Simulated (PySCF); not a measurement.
# C2H2ClF (SMILES C=C(F)Cl) at 3 levels

Wanted: a comparison of 3 runs (MP2/x2c-SVPall, MP2/x2c-TZVPall, MP2/x2c-TZVPPall) of C2H2ClF. Input form: a Python script.

Program for the calculation: PySCF 2.14.0.

### 1 The system as given

The species is C2H2ClF (6 atoms), meant as a singlet with charge 0. As SMILES, `C=C(F)Cl`. The coordinates come from a PBE0-D4/def2-TZVP relaxation.

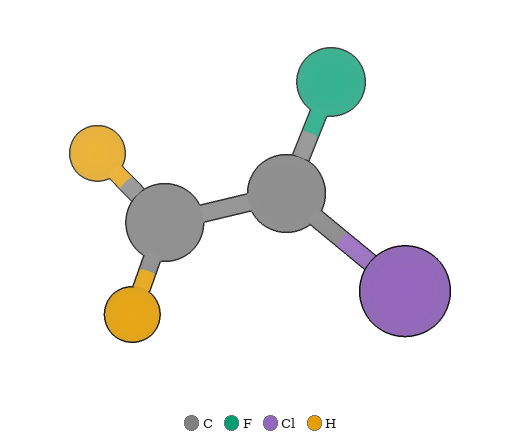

Viewed from a chosen angle; carbon grey, fluorine teal, chlorine purple, hydrogen amber.

### 2 The energy at MP2/x2c-SVPall (sfX2C) (run 1)

run.py

```python
# C=C(F)Cl
from pyscf import gto, mp

system = gto.M(
    atom='''
C       -0.311700       0.672400       0.122900
C        0.305000      -0.469200      -0.106800
F        1.613300      -0.550900      -0.295000
Cl      -0.446400      -2.001200      -0.200600
H        0.261700       1.588400       0.162100
H       -1.379800       0.696600       0.271100
''',
    charge=0,
    max_memory=1860,
    basis='x2c-svpall',
    spin=0,
    verbose=3,
)

mf = system.RHF()
mf = mf.sfx2c1e()
mf.conv_tol = 1e-10
mf.kernel()
if not mf.converged:
    mf = mf.newton().run(mf.mo_coeff, mf.mo_occ)

pt = mp.MP2(mf, frozen=8).run()
etot = pt.e_tot
print('E(%s) = %.9f' % ('MP2', etot))
```

The run is started by

```bash
OMP_NUM_THREADS=1 python run.py
```

Output:

```text
converged SCF energy = -637.021326099237
E(RMP2) = -637.602724425986  E_corr = -0.581398326749114
E(SCS-RMP2) = -637.587127805733  E_corr = -0.565801706495792
E(MP2) = -637.602724426
```

Run time: 1.2 s. Hardware: 1 thread of Arm Neoverse V2, shared host; peak memory 0.16 GiB.

### 3 The energy at MP2/x2c-TZVPall (sfX2C) (run 2)

run.py

```python
from pyscf import gto, mp

system = gto.M(
    atom='''
C     -0.589028     1.270652     0.232247
C      0.576366    -0.886659    -0.201823
F      3.048695    -1.041050    -0.557469
Cl    -0.843574    -3.781720    -0.379079
H      0.494541     3.001641     0.306325
H     -2.607444     1.316383     0.512305
''',
    max_memory=1860,
    unit='bohr',
    verbose=3,
    charge=0,
    basis='x2c-tzvpall',
)

calc0 = system.RHF()
calc0 = calc0.sfx2c1e()
calc0.conv_tol = 1e-10
calc0.kernel()
if not calc0.converged:
    calc0 = calc0.newton().run(calc0.mo_coeff, calc0.mo_occ)

pt = mp.MP2(calc0, frozen=8).run()
energy = pt.e_tot
print('E = %.10f Eh' % energy)
```

The run is started by

```bash
OMP_NUM_THREADS=1 python run.py
```

Output:

```text
converged SCF energy = -637.414659708096
E(RMP2) = -638.161718450775  E_corr = -0.747058742679101
E(SCS-RMP2) = -638.147006606251  E_corr = -0.732346898155433
E = -638.1617184508 Eh
```

Run time: 7.8 s. Hardware: 1 thread of Arm Neoverse V2, shared host; peak memory 0.64 GiB.

### 4 A single-point energy at MP2/x2c-TZVPPall (sfX2C) (run 3)

run.py

```python
# C=C(F)Cl
from pyscf import gto, mp

mol = gto.M(
    atom='''
C       -0.311700       0.672400       0.122900
C        0.305000      -0.469200      -0.106800
F        1.613300      -0.550900      -0.295000
Cl      -0.446400      -2.001200      -0.200600
H        0.261700       1.588400       0.162100
H       -1.379800       0.696600       0.271100
''',
    basis='x2c-tzvppall',
    verbose=4,
    spin=0,
    max_memory=1860,
)

mf = mol.RHF()
mf = mf.sfx2c1e()
mf.conv_tol = 1e-10
mf.kernel()
if not mf.converged:
    mf = mf.newton().run(mf.mo_coeff, mf.mo_occ)

pt = mp.MP2(mf, frozen=8).run()
e_tot = pt.e_tot
print('E = %.10f Eh' % e_tot)
```

The run is started by

```bash
OMP_NUM_THREADS=1 python run.py
```

Output:

```text
PySCF version 2.14.0

[INPUT] num. atoms = 6
[INPUT] num. electrons = 40
[INPUT] charge = 0
[INPUT] spin (= nelec alpha-beta = 2S) = 0
[INPUT] symmetry False subgroup None
[INPUT] Mole.unit = angstrom
[INPUT] Symbol           X                Y                Z      unit          X                Y                Z       unit  Magmom
[INPUT]  1 C     -0.311700000000   0.672400000000   0.122900000000 AA   -0.589027633027   1.270651846158   0.232247340709 Bohr   0.0
[INPUT]  2 C      0.305000000000  -0.469200000000  -0.106800000000 AA    0.576366467992  -0.886659497646  -0.201822750104 Bohr   0.0
[INPUT]  3 F      1.613300000000  -0.550900000000  -0.295000000000 AA    3.048695156761  -1.041050122023  -0.557469206747 Bohr   0.0
[INPUT]  4 Cl    -0.446400000000  -2.001200000000  -0.200600000000 AA   -0.843573742006  -3.781719920480  -0.379079060588 Bohr   0.0
[INPUT]  5 H      0.261700000000   1.588400000000   0.162100000000 AA    0.494541326799   3.001640976259   0.306324604792 Bohr   0.0
[INPUT]  6 H     -1.379800000000   0.696600000000   0.271100000000 AA   -2.607444106675   1.316383218372   0.512304752370 Bohr   0.0

nuclear repulsion = 150.150093477443
number of shells = 22
number of NR pGTOs = 233
number of NR cGTOs = 163
basis = x2c-tzvppall
ecp = {}

******** <class 'pyscf.x2c.sfx2c1e.sfX2C1eRHF'> ********
method = sfX2C1eRHF
initial guess = minao
damping factor = 0
level_shift factor = 0
DIIS = <class 'pyscf.scf.diis.CDIIS'>
diis_start_cycle = 1
diis_space = 8
diis_damp = 0
SCF conv_tol = 1e-10
SCF conv_tol_grad = None
SCF max_cycles = 50
direct_scf = True
direct_scf_tol = 1e-13

******** <class 'pyscf.x2c.sfx2c1e.SpinFreeX2CHelper'> ********
approx = 1e
xuncontract = 1
Set gradient conv threshold to 1e-05
Initial guess from minao.
init E= -638.105880869068
  HOMO = -0.238739316966949  LUMO = 0.0909226086603788  gap/eV = 8.97056
cycle= 1 E= -637.31569109304  delta_E= 0.79  |g|= 0.636  |ddm|= 1.94
  HOMO = -0.430295967966863  LUMO = 0.0673092846388812  gap/eV = 13.54053
cycle= 2 E= -637.379662425804  delta_E= -0.064  |g|= 0.433  |ddm|= 0.628
  HOMO = -0.383436823710255  LUMO = 0.133853599041881  gap/eV = 14.07619
cycle= 3 E= -637.413765804122  delta_E= -0.0341  |g|= 0.053  |ddm|= 0.221
  HOMO = -0.378824315784499  LUMO = 0.1416879163979  gap/eV = 14.16386
cycle= 4 E= -637.41525243434  delta_E= -0.00149  |g|= 0.0159  |ddm|= 0.0797
  HOMO = -0.381314434475705  LUMO = 0.139599621720505  gap/eV = 14.17479
cycle= 5 E= -637.415384612878  delta_E= -0.000132  |g|= 0.00565  |ddm|= 0.0237
  HOMO = -0.38037916283232  LUMO = 0.140326477792611  gap/eV = 14.16912
cycle= 6 E= -637.41540705206  delta_E= -2.24e-05  |g|= 0.00226  |ddm|= 0.0105
  HOMO = -0.380445931778034  LUMO = 0.140266763139266  gap/eV = 14.16931
cycle= 7 E= -637.415410230539  delta_E= -3.18e-06  |g|= 0.000508  |ddm|= 0.00476
  HOMO = -0.380435346128934  LUMO = 0.140291391744216  gap/eV = 14.16970
cycle= 8 E= -637.415410407878  delta_E= -1.77e-07  |g|= 0.000135  |ddm|= 0.00117
  HOMO = -0.38042342939805  LUMO = 0.140291489307903  gap/eV = 14.16937
cycle= 9 E= -637.41541042085  delta_E= -1.3e-08  |g|= 5.6e-05  |ddm|= 0.000259
  HOMO = -0.380426479551318  LUMO = 0.140287658082844  gap/eV = 14.16935
cycle= 10 E= -637.415410422731  delta_E= -1.88e-09  |g|= 1.98e-05  |ddm|= 0.000102
  HOMO = -0.38042735615403  LUMO = 0.140285958940769  gap/eV = 14.16933
cycle= 11 E= -637.415410422949  delta_E= -2.18e-10  |g|= 6.57e-06  |ddm|= 3.38e-05
  HOMO = -0.38042700533196  LUMO = 0.140286032159375  gap/eV = 14.16932
cycle= 12 E= -637.415410422971  delta_E= -2.21e-11  |g|= 1.6e-06  |ddm|= 1.24e-05
  HOMO = -0.380427256447852  LUMO = 0.140285737166097  gap/eV = 14.16932
Extra cycle  E= -637.415410422974  delta_E= -2.73e-12  |g|= 9.3e-07  |ddm|= 1.86e-06
converged SCF energy = -637.415410422974

******** <class 'pyscf.mp.mp2.RMP2'> ********
nocc = 12, nmo = 155
frozen orbitals 8
E(RMP2) = -638.171226125777  E_corr = -0.755815702803046
E(SCS-RMP2) = -638.157340375468  E_corr = -0.741929952494191
E_corr(same-spin) = -0.190441027926305
E_corr(oppo-spin) = -0.565374674876741
E = -638.1712261258 Eh
```

It took 12 s on 1 thread of Arm Neoverse V2, shared host; peak memory 0.99 GiB.

### 5 All runs side by side

```
run                     level  energy (Eh)  dipole moment (D) of the reference  HOMO energy (eV)  LUMO energy (eV)  wall time
  1    MP2/x2c-SVPall (sfX2C)  -637.602724                                1.52            -10.36              4.25      1.2 s
  2   MP2/x2c-TZVPall (sfX2C)  -638.161718                                1.46            -10.35              3.82      7.8 s
  3  MP2/x2c-TZVPPall (sfX2C)  -638.171226                                1.46            -10.35              3.82       12 s
```

### 6 Outcome

```
                                          quantity          value
                               run 3: total energy  -638.17123 Eh
       run 3: dipole moment (Hartree–Fock density)         1.46 D
        run 3: HOMO energy (Hartree–Fock orbitals)      -10.35 eV
        run 3: LUMO energy (Hartree–Fock orbitals)        3.82 eV
      run 3: HOMO–LUMO gap (Hartree–Fock orbitals)       14.17 eV
run 3: correlation energy (8 core orbitals frozen)     -755.8 mEh
```

In words: Over the runs the total energy spans 15.470 eV. All runs together took 21 s, the longest 12 s.
